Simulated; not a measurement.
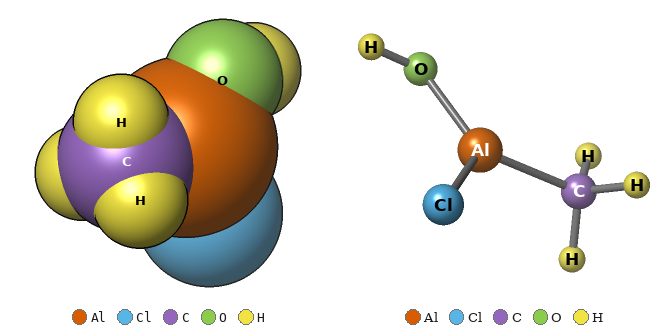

Two views of one molecule.

The computed structure is the end point of a PBE0-D4/def2-TZVP optimisation.

What is the molecular formula?

CH4AlClO, 8 atoms: 1 carbon, 4 hydrogen, 1 aluminium, 1 chlorine and 1 oxygen.

How many sets of symmetry-equivalent atoms are there?

7: 1 Al, 1 Cl, 1 C, 1 O, 2 H, 1 H, 1 H.

Give the symmetry (Schoenflies symbol).

Cs.

How many bonds of each kind are drawn?

3 C–H, 1 Al–Cl, 1 O–H, 1 Al–O, 1 C–Al. Sticks follow a distance rule.

The parts below concern this one geometry. Atoms keep their numbers from picture to picture.

## Shape

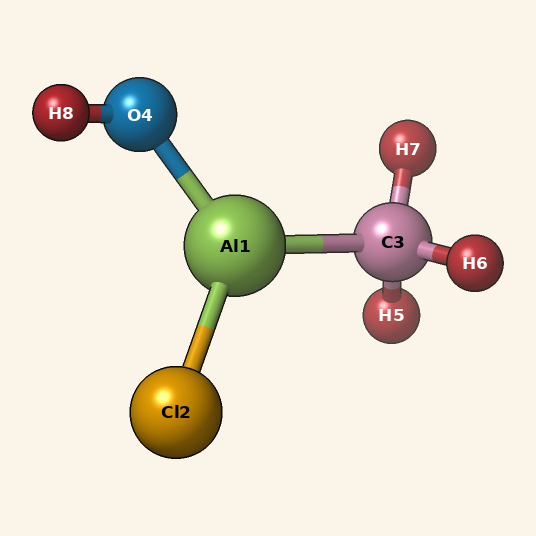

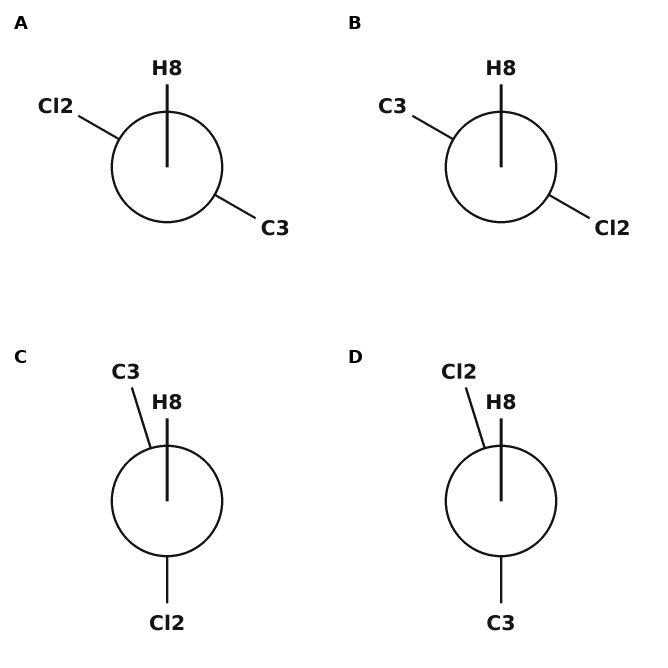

Distant atoms are faded towards the background colour. Bonds that would overlap in a projection are set slightly apart.

Which Newman projection shows the view along O4–Al1, with O4 in front?

D. The torsion angle H8–O4–Al1–Cl2 is 0°, synperiplanar (eclipsed).

## Electronic properties

Level of theory: RKS PBE0-D4/def2-TZVP.

What does the calculation give?

- dipole moment: 0.69 D
- dispersion correction: −11.8 kJ/mol

## Charges

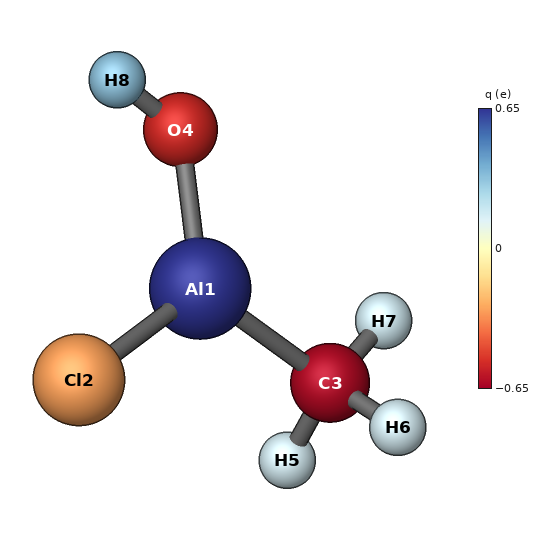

Atoms are coloured by their Mulliken charges. Method: RKS PBE0-D4/def2-TZVP.

Give the Mulliken charges atom by atom.

```tsv
atom	value (e)
Al1	0.65
Cl2	−0.28
C3	−0.61
O4	−0.53
H5	0.15
H6	0.15
H7	0.16
H8	0.32
```

## Vibrations

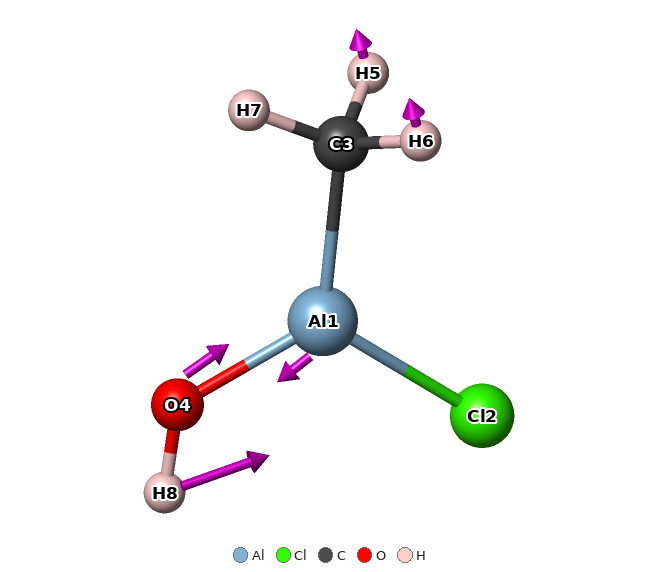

The arrows show one normal mode. Harmonic vibrations computed with RKS PBE0-D4/def2-TZVP at a stationary point of the same level.

Estimate its harmonic wavenumber.

891 cm⁻¹; it is mode 11 of 18 counted from the lowest.

Mulliken values depend strongly on the basis set and can even reverse the polarity of a bond.

Wall times with 8 atoms in the input: PBE0-D4/def2-TZVP relaxation, 45 s; PBE0-D4/def2-TZVP vibrational analysis, 63 s. They ran on 4 threads of Arm Neoverse V1. Launch command: `dft run in.yaml --threads 4 --pin off --events-out ev --progress --plain --max-ram 9574MiB`. Each time covers all that its run computed. The hosts were shared, and the program was a development build.
